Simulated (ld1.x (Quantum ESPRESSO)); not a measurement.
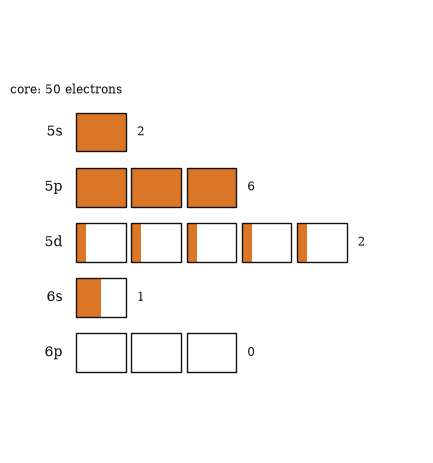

Figure 1. The valence shells of the reference configuration: a box for each of the 2l + 1 orbitals, shaded by the share of the shell that is filled, with the electron count at the right.

**Pm: pseudopotential generation (part 1 of 2)**

Promethium (Pm, Z = 61), core [Kr] 4d10 4f4, reference valence 5s2 5p6 5d2 6s1 6p0, valence charge 11. Computed at this level: TM potential, PBEsol, scalar-relativistic, made with ld1.x (Quantum ESPRESSO) 7.5.

### Output
```
     Program LD1 v.7.5
     --------------------------- All-electron run ----------------------------

     Pm
     scalar relativistic calculation

     atomic number is 61.00
     dft =PBESOL   lsd =0 sic =0 latt =0  beta=0.20 tr2=1.0E-14
     Exchange-correlation= PBESOL
                           (   1   4  10   8   0   0   0)
     mesh =1259 r(mesh) = 100.89962 a.u. xmin = -7.00 dx = 0.01250
     1 Ry =  13.60569312 eV, c = 137.03599908

     n l     nl                  e(Ry)          e(Ha)          e(eV)
     1 0     1S 1( 2.00)     -3308.1344     -1654.0672    -45009.4614
     2 0     2S 1( 2.00)      -538.1983      -269.0991     -7322.5608
     2 1     2P 1( 6.00)      -480.7097      -240.3548     -6540.3880
     3 0     3S 1( 2.00)      -117.7028       -58.8514     -1601.4285
     3 1     3P 1( 6.00)       -99.6550       -49.8275     -1355.8758
     4 0     4S 1( 2.00)       -23.7011       -11.8505      -322.4697
     4 1     4P 1( 6.00)       -17.7664        -8.8832      -241.7247
     3 2     3D 1(10.00)       -74.9049       -37.4525     -1019.1338
     5 0     5S 1( 2.00)        -3.2107        -1.6053       -43.6836
     5 1     5P 1( 6.00)        -1.7572        -0.8786       -23.9073
     4 2     4D 1(10.00)        -9.3825        -4.6912      -127.6553
     4 3     4F 1( 4.00)        -0.4396        -0.2198        -5.9809
     5 2     5D 1( 2.00)        -0.1437        -0.0718        -1.9551
     6 0     6S 1( 1.00)        -0.2529        -0.1264        -3.4405
     6 1     6P 1( 0.00)        -0.0781        -0.0390        -1.0626

     final scf error:  2.0E-15 reached in  34 iterations

     Etot =  -20033.666676 Ry,  -10016.833338 Ha, -272571.920928 eV

     Ekin =   21367.910187 Ry,   10683.955093 Ha,  290725.228679 eV
     Encl =  -48701.334881 Ry,  -24350.667440 Ha, -662615.417064 eV
     Eh   =    7749.247439 Ry,    3874.623719 Ha,  105433.882584 eV
     Exc  =    -449.489421 Ry,    -224.744711 Ha,   -6115.615126 eV

     normalization and overlap integrals

     s(1S/1S) =  1.000000  <r> =   0.0232  <r2> =    0.0007  r(max) =   0.0148
     s(2S/2S) =  1.000000  <r> =   0.0990  <r2> =    0.0116  r(max) =   0.0843
     s(2P/2P) =  1.000000  <r> =   0.0871  <r2> =    0.0093  r(max) =   0.0673
     s(3S/3S) =  1.000000  <r> =   0.2607  <r2> =    0.0776  r(max) =   0.2379
     s(3P/3P) =  1.000000  <r> =   0.2589  <r2> =    0.0777  r(max) =   0.2350
     s(4S/4S) =  1.000000  <r> =   0.5921  <r2> =    0.3956  r(max) =   0.5497
     s(4P/4P) =  1.000000  <r> =   0.6265  <r2> =    0.4463  r(max) =   0.5779
     s(3D/3D) =  1.000000  <r> =   0.2363  <r2> =    0.0657  r(max) =   0.1924
     s(5S/5S) =  1.000000  <r> =   1.4197  <r2> =    2.2674  r(max) =   1.2701
     s(5P/5P) =  1.000000  <r> =   1.6603  <r2> =    3.1341  r(max) =   1.4393
     s(4D/4D) =  1.000000  <r> =   0.6849  <r2> =    0.5439  r(max) =   0.6000
     s(4F/4F) =  1.000000  <r> =   0.9660  <r2> =    1.2411  r(max) =   0.6229
     s(5D/5D) =  1.000000  <r> =   3.1010  <r2> =   12.0327  r(max) =   2.0941
     s(6S/6S) =  1.000000  <r> =   4.3020  <r2> =   21.0780  r(max) =   3.6296
     s(6P/6P) =  1.000000  <r> =   6.1543  <r2> =   43.9347  r(max) =   4.9611

     ------------------------ End of All-electron run ------------------------

     --------------------- Generating NC pseudopotential ---------------------

      Generating local potential from pseudized AE potential:
      Matching radius rcloc =   3.0500

      Local pseudo, rcloc= 3.047 Estimated cut-off energy=     2.66 Ry

      Wfc   5S  rcut= 1.302  Using Troullier-Martins method

      Wfc   5P  rcut= 2.827  Using Troullier-Martins method

      Wfc   5D  rcut= 3.203  Using Troullier-Martins method

     ------------------- End of pseudopotential generation -------------------

     --------------------------- All-electron run ----------------------------

     Pm
     scalar relativistic calculation

     atomic number is 61.00
     dft =PBESOL   lsd =0 sic =0 latt =0  beta=0.20 tr2=1.0E-14
     Exchange-correlation= PBESOL
                           (   1   4  10   8   0   0   0)
     mesh =1259 r(mesh) = 100.89962 a.u. xmin = -7.00 dx = 0.01250
     1 Ry =  13.60569312 eV, c = 137.03599908

     n l     nl                  e(Ry)          e(Ha)          e(eV)
     1 0     1S 1( 2.00)     -3308.1344     -1654.0672    -45009.4614
     2 0     2S 1( 2.00)      -538.1983      -269.0991     -7322.5608
     2 1     2P 1( 6.00)      -480.7097      -240.3548     -6540.3880
     3 0     3S 1( 2.00)      -117.7028       -58.8514     -1601.4285
     3 1     3P 1( 6.00)       -99.6550       -49.8275     -1355.8758
     4 0     4S 1( 2.00)       -23.7011       -11.8505      -322.4697
     4 1     4P 1( 6.00)       -17.7664        -8.8832      -241.7247
     3 2     3D 1(10.00)       -74.9049       -37.4525     -1019.1338
     5 0     5S 1( 2.00)        -3.2107        -1.6053       -43.6836
     5 1     5P 1( 6.00)        -1.7572        -0.8786       -23.9073
     4 2     4D 1(10.00)        -9.3825        -4.6912      -127.6553
     4 3     4F 1( 4.00)        -0.4396        -0.2198        -5.9809
     5 2     5D 1( 2.00)        -0.1437        -0.0718        -1.9551
     6 0     6S 1( 1.00)        -0.2529        -0.1264        -3.4405
     6 1     6P 1( 0.00)        -0.0781        -0.0390        -1.0626

     final scf error:  2.0E-15 reached in  34 iterations

     Etot =  -20033.666676 Ry,  -10016.833338 Ha, -272571.920928 eV

     Ekin =   21367.910187 Ry,   10683.955093 Ha,  290725.228679 eV
     Encl =  -48701.334881 Ry,  -24350.667440 Ha, -662615.417064 eV
     Eh   =    7749.247439 Ry,    3874.623719 Ha,  105433.882584 eV
     Exc  =    -449.489421 Ry,    -224.744711 Ha,   -6115.615126 eV

     normalization and overlap integrals

     s(1S/1S) =  1.000000  <r> =   0.0232  <r2> =    0.0007  r(max) =   0.0148
     s(2S/2S) =  1.000000  <r> =   0.0990  <r2> =    0.0116  r(max) =   0.0843
     s(2P/2P) =  1.000000  <r> =   0.0871  <r2> =    0.0093  r(max) =   0.0673
     s(3S/3S) =  1.000000  <r> =   0.2607  <r2> =    0.0776  r(max) =   0.2379
     s(3P/3P) =  1.000000  <r> =   0.2589  <r2> =    0.0777  r(max) =   0.2350
     s(4S/4S) =  1.000000  <r> =   0.5921  <r2> =    0.3956  r(max) =   0.5497
     s(4P/4P) =  1.000000  <r> =   0.6265  <r2> =    0.4463  r(max) =   0.5779
     s(3D/3D) =  1.000000  <r> =   0.2363  <r2> =    0.0657  r(max) =   0.1924
     s(5S/5S) =  1.000000  <r> =   1.4197  <r2> =    2.2674  r(max) =   1.2701
     s(5P/5P) =  1.000000  <r> =   1.6603  <r2> =    3.1341  r(max) =   1.4393
     s(4D/4D) =  1.000000  <r> =   0.6849  <r2> =    0.5439  r(max) =   0.6000
     s(4F/4F) =  1.000000  <r> =   0.9660  <r2> =    1.2411  r(max) =   0.6229
     s(5D/5D) =  1.000000  <r> =   3.1010  <r2> =   12.0327  r(max) =   2.0941
     s(6S/6S) =  1.000000  <r> =   4.3020  <r2> =   21.0780  r(max) =   3.6296
     s(6P/6P) =  1.000000  <r> =   6.1543  <r2> =   43.9347  r(max) =   4.9611

     ------------------------ End of All-electron run ------------------------

     Computing logarithmic derivative in   3.51801

       Warning: n=1, l=0 expected 0 nodes, found 1
       Setting wfc to zero for this iteration
       (This warning will only be printed once per wavefunction)

       Warning: n=2, l=1 expected 0 nodes, found 1
       Setting wfc to zero for this iteration
       (This warning will only be printed once per wavefunction)

     Message from routine run_pseudo:
     Warning: convergence not achieved
     Computing logarithmic derivative in   3.51801
     Computing the partial wave expansion
     R is outside the sphere for l=    0 j= 0.00
     R is outside the sphere for l=    1 j= 0.00
     R is outside the sphere for l=    2 j= 0.00

     ---------------------- Testing the pseudopotential ----------------------

     Pm
     scalar relativistic calculation

     atomic number is 61.00   valence charge is 11.00
     dft =PBESOL   lsd =0 sic =0 latt =0  beta=0.20 tr2=1.0E-14
     mesh =1259 r(mesh) = 100.89962 xmin = -7.00 dx = 0.01250

     n l     nl             e AE (Ry)        e PS (Ry)    De AE-PS (Ry)
     1 0     5S   1( 2.00)       -3.21069       -3.21072        0.00004
     2 1     5P   1( 6.00)       -1.75715       -1.75715       -0.00000
     3 2     5D   1( 2.00)       -0.14370       -0.14370        0.00000
     2 0     6S   1( 1.00)       -0.25287       -0.31158        0.05871  !
     3 1     6P   1( 0.00)       -0.07810       -0.07754       -0.00056

     eps = 4.3E-13  iter =201

     Etot =  -20033.666676 Ry,  -10016.833338 Ha, -272571.920928 eV
     Etotps =   -70.845818 Ry,     -35.422909 Ha,    -963.906461 eV

     Ekin =      19.346863 Ry,       9.673431 Ha,     263.227477 eV
     Encl =    -127.411703 Ry,     -63.705852 Ha,   -1733.524538 eV
     Ehrt =      56.023737 Ry,      28.011868 Ha,     762.241769 eV
     Ecxc =      -8.988734 Ry,      -4.494367 Ha,    -122.297953 eV
     Epseu=      -9.815980 Ry,      -4.907990 Ha,    -133.553216 eV

     ---------------------- End of pseudopotential test ----------------------
```

### Output of the test run (extracts)
```
     ---------------------- Testing the pseudopotential ----------------------

     Pm
     scalar relativistic calculation

     atomic number is 61.00   valence charge is 11.00
     dft =PBESOL   lsd =0 sic =0 latt =0  beta=0.20 tr2=1.0E-14
     mesh =1259 r(mesh) = 100.89962 xmin = -7.00 dx = 0.01250

     n l     nl             e AE (Ry)        e PS (Ry)    De AE-PS (Ry)
     1 0     5S   1( 2.00)       -3.21069       -3.21072        0.00004
     2 1     5P   1( 6.00)       -1.75715       -1.75715       -0.00000
     3 2     5D   1( 2.00)       -0.14370       -0.14370        0.00000
     2 0     6S   1( 1.00)       -0.25287       -0.31158        0.05871  !
     3 1     6P   1( 0.00)       -0.07810       -0.07754       -0.00056

     eps = 3.1E-11  iter =201

     Etot =  -20033.666676 Ry,  -10016.833338 Ha, -272571.920928 eV
     Etotps =   -70.845818 Ry,     -35.422909 Ha,    -963.906461 eV

     Ekin =      19.346863 Ry,       9.673431 Ha,     263.227477 eV
     Encl =    -127.411703 Ry,     -63.705852 Ha,   -1733.524538 eV
     Ehrt =      56.023737 Ry,      28.011868 Ha,     762.241769 eV
     Ecxc =      -8.988734 Ry,      -4.494367 Ha,    -122.297953 eV
     Epseu=      -9.815980 Ry,      -4.907990 Ha,    -133.553216 eV

     ---------------------- End of pseudopotential test ----------------------

     ---------------------- Testing the pseudopotential ----------------------

     Pm
     scalar relativistic calculation

     atomic number is 61.00   valence charge is 11.00
     dft =PBESOL   lsd =0 sic =0 latt =0  beta=0.20 tr2=1.0E-14
     mesh =1259 r(mesh) = 100.89962 xmin = -7.00 dx = 0.01250

     n l     nl             e AE (Ry)        e PS (Ry)    De AE-PS (Ry)
     1 0     5S   1( 2.00)       -3.32475       -3.25482       -0.06993  !
     2 1     5P   1( 6.00)       -1.86321       -1.80125       -0.06196  !
     3 2     5D   1( 1.00)       -0.20988       -0.17881       -0.03106  !
     2 0     6S   1( 2.00)       -0.29074       -0.33422        0.04348  !
     3 1     6P   1( 0.00)       -0.09722       -0.08625       -0.01096  !

     eps = 2.0E-12  iter =201

     Etot =  -20033.762463 Ry,  -10016.881231 Ha, -272573.224170 eV
     Etotps =   -71.008071 Ry,     -35.504035 Ha,    -966.114023 eV
     dEtot_ae =      -0.095787 Ry
     dEtot_ps =      -0.162253 Ry,   Delta E=       0.066466 Ry

     Ekin =      18.871129 Ry,       9.435565 Ha,     256.754791 eV
     Encl =    -126.936290 Ry,     -63.468145 Ha,   -1727.056213 eV
     Ehrt =      55.557936 Ry,      27.778968 Ha,     755.904232 eV
     Ecxc =      -8.893820 Ry,      -4.446910 Ha,    -121.006584 eV
     Epseu=      -9.607026 Ry,      -4.803513 Ha,    -130.710249 eV

     ---------------------- End of pseudopotential test ----------------------

     ---------------------- Testing the pseudopotential ----------------------

     Pm
     scalar relativistic calculation

     atomic number is 61.00   valence charge is 11.00
     dft =PBESOL   lsd =0 sic =0 latt =0  beta=0.20 tr2=1.0E-14
     mesh =1259 r(mesh) = 100.89962 xmin = -7.00 dx = 0.01250

     n l     nl             e AE (Ry)        e PS (Ry)    De AE-PS (Ry)
     1 0     5S   1( 2.00)       -3.77727       -3.75898       -0.01829  !
     2 1     5P   1( 6.00)       -2.31481       -2.29976       -0.01505  !
     3 2     5D   1( 1.00)       -0.63015       -0.62366       -0.00650  !
     2 0     6S   1( 1.00)       -0.65512       -0.74602        0.09090  !
     3 1     6P   1( 0.00)       -0.41025       -0.40315       -0.00710  !

     eps = 8.7E-12  iter =201

     Etot =  -20033.292810 Ry,  -10016.646405 Ha, -272566.834211 eV
     Etotps =   -70.474429 Ry,     -35.237214 Ha,    -958.853453 eV
     dEtot_ae =       0.373867 Ry
     dEtot_ps =       0.371389 Ry,   Delta E=       0.002477 Ry

     Ekin =      18.747350 Ry,       9.373675 Ha,     255.070691 eV
     Encl =    -121.333112 Ry,     -60.666556 Ha,   -1650.821088 eV
     Ehrt =      50.397149 Ry,      25.198574 Ha,     685.688138 eV
     Ecxc =      -8.572194 Ry,      -4.286097 Ha,    -116.630647 eV
     Epseu=      -9.713621 Ry,      -4.856811 Ha,    -132.160547 eV

     ---------------------- End of pseudopotential test ----------------------

     ---------------------- Testing the pseudopotential ----------------------

     Pm
     scalar relativistic calculation

     atomic number is 61.00   valence charge is 11.00
     dft =PBESOL   lsd =0 sic =0 latt =0  beta=0.20 tr2=1.0E-14
     mesh =1259 r(mesh) = 100.89962 xmin = -7.00 dx = 0.01250

     n l     nl             e AE (Ry)        e PS (Ry)    De AE-PS (Ry)
     1 0     5S   1( 2.00)       -4.30312       -4.41092        0.10780  !
     2 1     5P   1( 6.00)       -2.83692       -2.93407        0.09714  !
     3 2     5D   1( 1.00)       -1.10718       -1.16872        0.06154  !
     2 0     6S   1( 0.00)       -1.04850       -1.24475        0.19625  !
     3 1     6P   1( 0.00)       -0.75312       -0.78049        0.02737  !

     eps = 1.5E-11  iter =201

     Etot =  -20032.443669 Ry,  -10016.221834 Ha, -272555.281060 eV
     Etotps =   -69.486489 Ry,     -34.743245 Ha,    -945.411851 eV
     dEtot_ae =       1.223008 Ry
     dEtot_ps =       1.359329 Ry,   Delta E=      -0.136321 Ry

     Ekin =      18.204084 Ry,       9.102042 Ha,     247.679183 eV
     Encl =    -114.026016 Ry,     -57.013008 Ha,   -1551.402980 eV
     Ehrt =      44.368842 Ry,      22.184421 Ha,     603.668853 eV
     Ecxc =      -8.171246 Ry,      -4.085623 Ha,    -111.175463 eV
     Epseu=      -9.862154 Ry,      -4.931077 Ha,    -134.181444 eV

     ---------------------- End of pseudopotential test ----------------------

     ---------------------- Testing the pseudopotential ----------------------

     Pm
     scalar relativistic calculation

     atomic number is 61.00   valence charge is 11.00
     dft =PBESOL   lsd =0 sic =0 latt =0  beta=0.20 tr2=1.0E-14
     mesh =1259 r(mesh) = 100.89962 xmin = -7.00 dx = 0.01250

     n l     nl             e AE (Ry)        e PS (Ry)    De AE-PS (Ry)
     1 0     5S   1( 2.00)       -5.09507       -5.22403        0.12896  !
     2 1     5P   1( 6.00)       -3.60648       -3.72337        0.11689  !
     3 2     5D   1( 0.00)       -1.78275       -1.85933        0.07659  !
     2 0     6S   1( 0.00)       -1.57768       -1.89805        0.32038  !
     3 1     6P   1( 0.00)       -1.21223       -1.24612        0.03389  !

     eps = 6.9E-12  iter =201

     Etot =  -20031.005277 Ry,  -10015.502639 Ha, -272535.710750 eV
     Etotps =   -67.978506 Ry,     -33.989253 Ha,    -924.894687 eV
     dEtot_ae =       2.661399 Ry
     dEtot_ps =       2.867313 Ry,   Delta E=      -0.205914 Ry

     Ekin =      16.608424 Ry,       8.304212 Ha,     225.969119 eV
     Encl =    -104.929662 Ry,     -52.464831 Ha,   -1427.640775 eV
     Ehrt =      37.461281 Ry,      18.730641 Ha,     509.686695 eV
     Ecxc =      -7.503980 Ry,      -3.751990 Ha,    -102.096847 eV
     Epseu=      -9.614569 Ry,      -4.807285 Ha,    -130.812879 eV

     ---------------------- End of pseudopotential test ----------------------

     ---------------------- Testing the pseudopotential ----------------------

     Pm
     scalar relativistic calculation

     atomic number is 61.00   valence charge is 11.00
     dft =PBESOL   lsd =0 sic =0 latt =0  beta=0.20 tr2=1.0E-14
     mesh =1259 r(mesh) = 100.89962 xmin = -7.00 dx = 0.01250

     n l     nl             e AE (Ry)        e PS (Ry)    De AE-PS (Ry)
     1 0     5S   1( 2.00)       -3.49953       -3.58408        0.08455  !
     2 1     5P   1( 6.00)       -2.03530       -2.11002        0.07472  !
     3 2     5D   1( 1.00)       -0.34474       -0.38642        0.04168  !
     2 0     6S   1( 0.00)       -0.38239       -0.49711        0.11472  !
     3 1     6P   1( 2.00)       -0.17308       -0.18934        0.01626  !

     eps = 1.7E-13  iter =201

     Etot =  -20033.359565 Ry,  -10016.679783 Ha, -272567.742466 eV
     Etotps =   -70.448581 Ry,     -35.224290 Ha,    -958.501769 eV
     dEtot_ae =       0.307111 Ry
     dEtot_ps =       0.397238 Ry,   Delta E=      -0.090126 Ry

     Ekin =      18.746942 Ry,       9.373471 Ha,     255.065143 eV
     Encl =    -123.177323 Ry,     -61.588661 Ha,   -1675.912850 eV
     Ehrt =      52.477315 Ry,      26.238657 Ha,     713.990242 eV
     Ecxc =      -8.630928 Ry,      -4.315464 Ha,    -117.429764 eV
     Epseu=      -9.864587 Ry,      -4.932293 Ha,    -134.214540 eV

     ---------------------- End of pseudopotential test ----------------------

     ---------------------- Testing the pseudopotential ----------------------

     Pm
     scalar relativistic calculation

     atomic number is 61.00   valence charge is 11.00
     dft =PBESOL   lsd =0 sic =0 latt =0  beta=0.20 tr2=1.0E-14
     mesh =1259 r(mesh) = 100.89962 xmin = -7.00 dx = 0.01250

     n l     nl             e AE (Ry)        e PS (Ry)    De AE-PS (Ry)
     1 0     5S   1( 2.00)       -3.62252       -3.70535        0.08283  !
     2 1     5P   1( 6.00)       -2.17040       -2.24472        0.07432  !
     3 2     5D   1( 2.00)       -0.52708       -0.57009        0.04301  !
     2 0     6S   1( 0.00)       -0.58493       -0.70070        0.11577  !
     3 1     6P   1( 0.00)       -0.35781       -0.37613        0.01833  !

     eps = 1.5E-10  iter =201

     Etot =  -20033.250997 Ry,  -10016.625498 Ha, -272566.265320 eV
     Etotps =   -70.346429 Ry,     -35.173214 Ha,    -957.111920 eV
     dEtot_ae =       0.415679 Ry
     dEtot_ps =       0.499390 Ry,   Delta E=      -0.083710 Ry

     Ekin =      19.284248 Ry,       9.642124 Ha,     262.375555 eV
     Encl =    -121.896228 Ry,     -60.948114 Ha,   -1658.482664 eV
     Ehrt =      50.977179 Ry,      25.488589 Ha,     693.579851 eV
     Ecxc =      -8.722561 Ry,      -4.361280 Ha,    -118.676482 eV
     Epseu=      -9.989067 Ry,      -4.994533 Ha,    -135.908180 eV

     ---------------------- End of pseudopotential test ----------------------

     ---------------------- Testing the pseudopotential ----------------------

     Pm
     scalar relativistic calculation

     atomic number is 61.00   valence charge is 11.00
     dft =PBESOL   lsd =0 sic =0 latt =0  beta=0.20 tr2=1.0E-14
     mesh =1259 r(mesh) = 100.89962 xmin = -7.00 dx = 0.01250

     n l     nl             e AE (Ry)        e PS (Ry)    De AE-PS (Ry)
     1 0     5S   1( 1.00)       -4.14210       -3.97635       -0.16575  !
     2 1     5P   1( 6.00)       -2.63781       -2.49787       -0.13994  !
     3 2     5D   1( 1.00)       -0.83465       -0.75233       -0.08232  !
     2 0     6S   1( 2.00)       -0.75960       -0.84704        0.08744  !
     3 1     6P   1( 0.00)       -0.47744       -0.44041       -0.03702  !

     eps = 1.3E-11  iter =201

     Etot =  -20030.042501 Ry,  -10015.021251 Ha, -272522.611511 eV
     Etotps =   -67.402055 Ry,     -33.701028 Ha,    -917.051680 eV
     dEtot_ae =       3.624175 Ry
     dEtot_ps =       3.443763 Ry,   Delta E=       0.180412 Ry

     Ekin =      19.618071 Ry,       9.809036 Ha,     266.917460 eV
     Encl =    -118.896724 Ry,     -59.448362 Ha,   -1617.672346 eV
     Ehrt =      48.487974 Ry,      24.243987 Ha,     659.712499 eV
     Ecxc =      -8.183437 Ry,      -4.091719 Ha,    -111.341333 eV
     Epseu=      -8.427940 Ry,      -4.213970 Ha,    -114.667960 eV

     ---------------------- End of pseudopotential test ----------------------
```

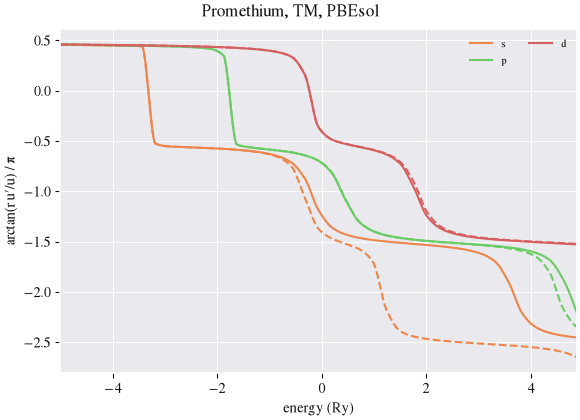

Figure 2. Unwrapped phase arctan(r u′/u) in units of π against energy, all-electron (solid) and pseudo (dashed); the pseudo phase is matched to the all-electron one at the reference energy. Here u = r R(r). A near-vertical step is a level narrower than the spacing of the points behind the curves.

- Ghost states: Going away from the reference energies, the phases part by more than π/2 in: s at about 1.1 Ry (above its reference energy, pseudo phase lower). Such a step is either a state that only one of the two atoms has or an ordinary level shifted in energy. The separate test gives: no ghost state below the valence levels in the s, p, d, f channels.
- Range over which the phases agree within 0.05 rad: s: up to about -0.7 Ry; p: up to about 3.8 Ry; d: up to about 1.5 Ry. The potential isn't sound: the pseudo-atom misses its own reference levels by up to 0.80 eV.

(Continued in part 2.) Outcome of the run: generated; the pseudo-atom misses its reference levels by up to 0.80 eV (6s, which has no pseudo-wave of its own); ld1.x warns of wrong node counts.

The calculation behind this took 3.7 s of wall time on one thread (processor not recorded).
